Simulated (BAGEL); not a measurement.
**singlet C2H3Cl2Si+: levels of theory compared**

Wanted: a comparison of 6 runs (HF/STO-3G, HF/def2-SVP, B3LYP/6-31G*, B3LYP/def2-SVP, PBE0/def2-SVP, RI-MP2/def2-SVP) of singlet C2H3Cl2Si+. 

Program for the calculation: BAGEL 1.2.2.

1 further run of the same task is left out (it didn't finish).

## Step 1: The system as given

C2H3Cl2Si+: 8 atoms, total charge +1, spin state singlet. As SMILES of the parent species, `[H]/[C]=C/[SiH](Cl)Cl`. Geometry: relaxed at PBE0-D4/def2-TZVP. This is one conformer, not always the lowest. That shape belongs to the parent species and isn't relaxed for this state.

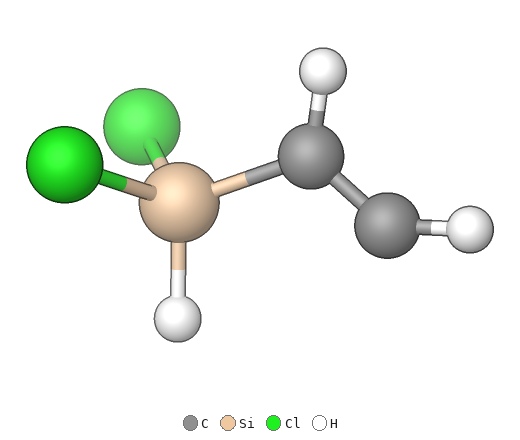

Viewed from a chosen angle; carbon grey, silicon light orange, chlorine green, hydrogen white.

## Step 2: The energy at HF/STO-3G (density fitting with cc-pvqz-jkfit) (run 1)

job.json

```json
{ "bagel" : [

{
  "title" : "molecule",
  "basis" : "sto-3g",
  "df_basis" : "cc-pvqz-jkfit",
  "angstrom" : true,
  "geometry" : [
    { "atom" : "C", "xyz" : [   -0.467200,    1.549800,    0.659300 ] },
    { "atom" : "C", "xyz" : [   -0.193600,    0.279100,    0.737900 ] },
    { "atom" : "Si", "xyz" : [    0.301600,   -0.635800,   -0.791100 ] },
    { "atom" : "Cl", "xyz" : [   -1.013100,   -2.166600,   -1.130900 ] },
    { "atom" : "Cl", "xyz" : [    2.164100,   -1.443500,   -0.534600 ] },
    { "atom" : "H", "xyz" : [   -0.772500,    2.376400,    1.285600 ] },
    { "atom" : "H", "xyz" : [   -0.249600,   -0.262100,    1.689000 ] },
    { "atom" : "H", "xyz" : [    0.322500,    0.245600,   -1.971100 ] }
  ]
},
{ "title" : "hf", "charge" : 1 },
{ "title" : "print", "file" : "orbitals.molden", "orbitals" : true }

]}
```

On the command line:

```
$ BAGEL_NUM_THREADS=1 BAGEL job.json > job.out
```

The log of the run:

```text
* using 1 threads per process

  ===============================================================
  ===============================================================

  *** Geometry ***

  { "atom" : "C", "xyz" : [     -0.882880,      2.928698,      1.245896 ] },
  { "atom" : "C", "xyz" : [     -0.365851,      0.527423,      1.394429 ] },
  { "atom" : "Si", "xyz" : [      0.569941,     -1.201488,     -1.494962 ] },
[... 4 lines of this table left out ...]
  { "atom" : "H", "xyz" : [      0.609437,      0.464117,     -3.724839 ] },

  Number of auxiliary basis functions:      809

  Since a DF basis is specified, we compute 2- and 3-index integrals:
    o Being stored without compression. Storage requirement is 0.010 GB

  Number of basis functions:       40
  Number of electrons      :       63

    * METHOD: MOLECULE                             1.15

  *** RHF ***

  === Nuclear Repulsion ===
   320.2080702900

      * DIIS with orbital gradients will be used.

  === RHF iteration (sto-3g) ===
      0      -1270.88266602          0.01276435           0.12
      1      -1271.02252876          0.00391410           0.11
      2      -1271.03073299          0.00171907           0.14
[... 11 lines of this table left out ...]
     14      -1271.03349216          0.00000000           0.11
    * SCF iteration converged.

    * Permanent dipole moment:
           (    1.311119,    -4.148657,    -1.958992) a.u.

    * METHOD: HF                                   2.06

    * METHOD: PRINT                                0.02

  ===============================================================
```

Run time: 4.2 s. Hardware: 1 thread of AMD EPYC 7R43 (Zen 3), shared host; peak memory 0.097 GiB.

## Step 3: A single-point energy at HF/def2-SVP (density fitting with cc-pvqz-jkfit) (run 2)

calc.json

```json
{ "bagel" : [

{
  "title" : "molecule",
  "basis" : "svp",
  "df_basis" : "cc-pvqz-jkfit",
  "angstrom" : true,
  "geometry" : [
    { "atom" : "C", "xyz" : [      -0.467200,       1.549800,       0.659300 ] },
    { "atom" : "C", "xyz" : [      -0.193600,       0.279100,       0.737900 ] },
    { "atom" : "Si", "xyz" : [       0.301600,      -0.635800,      -0.791100 ] },
    { "atom" : "Cl", "xyz" : [      -1.013100,      -2.166600,      -1.130900 ] },
    { "atom" : "Cl", "xyz" : [       2.164100,      -1.443500,      -0.534600 ] },
    { "atom" : "H", "xyz" : [      -0.772500,       2.376400,       1.285600 ] },
    { "atom" : "H", "xyz" : [      -0.249600,      -0.262100,       1.689000 ] },
    { "atom" : "H", "xyz" : [       0.322500,       0.245600,      -1.971100 ] }
  ]
},

{
  "title" : "hf",
  "charge" : 1
},

{
  "title" : "print",
  "file" : "orbitals.molden",
  "orbitals" : true
}

]}
```

On the command line:

```
$ BAGEL_NUM_THREADS=1 BAGEL calc.json > calc.out
```

The log of the run:

```text
* using 1 threads per process

  ===============================================================
  ===============================================================

  *** Geometry ***

  { "atom" : "C", "xyz" : [     -0.882880,      2.928698,      1.245896 ] },
  { "atom" : "C", "xyz" : [     -0.365851,      0.527423,      1.394429 ] },
  { "atom" : "Si", "xyz" : [      0.569941,     -1.201488,     -1.494962 ] },
[... 4 lines of this table left out ...]
  { "atom" : "H", "xyz" : [      0.609437,      0.464117,     -3.724839 ] },

  Number of auxiliary basis functions:      809

  Since a DF basis is specified, we compute 2- and 3-index integrals:
    o Being stored without compression. Storage requirement is 0.061 GB

  Number of basis functions:       97
  Number of electrons      :       63

    * METHOD: MOLECULE                             1.02

  *** RHF ***

  === Nuclear Repulsion ===
   320.2080702900

      * DIIS with orbital gradients will be used.

  === RHF iteration (svp) ===
      0      -1284.52908941          0.01098348           0.30
      1      -1284.63616955          0.00477822           0.32
      2      -1284.65643329          0.00147857           0.27
[... 13 lines of this table left out ...]
     16      -1284.66114595          0.00000000           0.35
    * SCF iteration converged.

    * Permanent dipole moment:
           (    1.198012,    -3.603056,    -2.017988) a.u.

    * METHOD: HF                                   5.54

    * METHOD: PRINT                                0.08

  ===============================================================
```

Run time: 7.5 s. Hardware: 1 thread of AMD EPYC 7R43 (Zen 3), shared host; peak memory 0.22 GiB.

Runs 3 to 5 aren't shown in full; the table further down has their settings and results.

## Step 4: A single-point energy at RI-MP2/def2-SVP (density fitting with cc-pvqz-jkfit) (run 6)

job.json

```json
{ "bagel" : [

{
  "title" : "molecule",
  "basis" : "svp",
  "df_basis" : "cc-pvqz-jkfit",
  "angstrom" : true,
  "geometry" : [
    { "atom" : "C", "xyz" : [      -0.467200,       1.549800,       0.659300 ] },
    { "atom" : "C", "xyz" : [      -0.193600,       0.279100,       0.737900 ] },
    { "atom" : "Si", "xyz" : [       0.301600,      -0.635800,      -0.791100 ] },
    { "atom" : "Cl", "xyz" : [      -1.013100,      -2.166600,      -1.130900 ] },
    { "atom" : "Cl", "xyz" : [       2.164100,      -1.443500,      -0.534600 ] },
    { "atom" : "H", "xyz" : [      -0.772500,       2.376400,       1.285600 ] },
    { "atom" : "H", "xyz" : [      -0.249600,      -0.262100,       1.689000 ] },
    { "atom" : "H", "xyz" : [       0.322500,       0.245600,      -1.971100 ] }
  ]
},

{
  "title" : "hf",
  "charge" : 1
},

{
  "title" : "mp2",
  "charge" : 1,
  "ncore" : 17
}

]}
```

On the command line:

```
$ BAGEL_NUM_THREADS=1 BAGEL job.json > job.out
```

The log of the run:

```text
* using 1 threads per process

  ===============================================================
  ===============================================================

  *** Geometry ***

  { "atom" : "C", "xyz" : [     -0.882880,      2.928698,      1.245896 ] },
  { "atom" : "C", "xyz" : [     -0.365851,      0.527423,      1.394429 ] },
  { "atom" : "Si", "xyz" : [      0.569941,     -1.201488,     -1.494962 ] },
[... 4 lines of this table left out ...]
  { "atom" : "H", "xyz" : [      0.609437,      0.464117,     -3.724839 ] },

[... 23 lines left out ...]
    * SCF iteration converged.
[... 1 line left out ...]
    * Permanent dipole moment:
[... 2 lines left out ...]
    * METHOD: HF                                   6.93

  *** RHF ***

  === Nuclear Repulsion ===
   320.2080702900

      * DIIS with orbital gradients will be used.

  === RHF iteration (svp) ===
      0      -1284.66114595          0.00000000           0.37
    * SCF iteration converged.

    * Permanent dipole moment:
           (    1.198012,    -3.603056,    -2.017988) a.u.

  === DF-MP2 calculation ===

    * freezing 17 orbitals
    * 3-index integral transformation done
    * assembly done

      MP2 correlation energy:   -0.5902834837      0.16

      MP2 total energy:       -1285.2514294356

    * METHOD: MP2                                  0.96

  ===============================================================
```

It took 11 s on 1 thread of AMD EPYC 7R43 (Zen 3), shared host; peak memory 0.22 GiB.

## Step 5: All runs side by side

```tsv
run	level	frozen core orbitals	energy (Eh)	HOMO energy (eV)	LUMO energy (eV)	HOMO–LUMO gap (eV)	wall time
1	HF/STO-3G (density fitting with cc-pvqz-jkfit)	–	-1271.033492	-15.29	-5.80	9.49	4.2 s
2	HF/def2-SVP (density fitting with cc-pvqz-jkfit)	–	-1284.661146	-16.65	-7.32	9.33	7.5 s
3	B3LYP/6-31G* (density fitting with cc-pvqz-jkfit, spherical functions)	–	-1287.551750	-13.36	-11.52	1.84	28 s
4	B3LYP/def2-SVP (density fitting with cc-pvqz-jkfit)	–	-1287.176688	-13.30	-11.48	1.83	35 s
5	PBE0/def2-SVP (density fitting with cc-pvqz-jkfit)	–	-1286.609366	-13.64	-11.35	2.29	35 s
6	RI-MP2/def2-SVP (density fitting with cc-pvqz-jkfit)	17	-1285.251429	–	–	–	11 s
```

## Step 6: Outcome

```
                                           quantity           value
                                run 6: total energy  -1285.25143 Eh
run 6: correlation energy (17 core orbitals frozen)      -590.3 mEh
```

What this shows: Over runs 1, 2, 3, 4, 5 the HOMO–LUMO gap runs from 1.83 eV (B3LYP/def2-SVP) to 9.49 eV (HF/STO-3G). The two ends differ in method and basis. Totals of different functionals can't be ranked against each other. In run 1 the basis is minimal, so the values are rough. All runs together took 2 min, the longest 35 s.
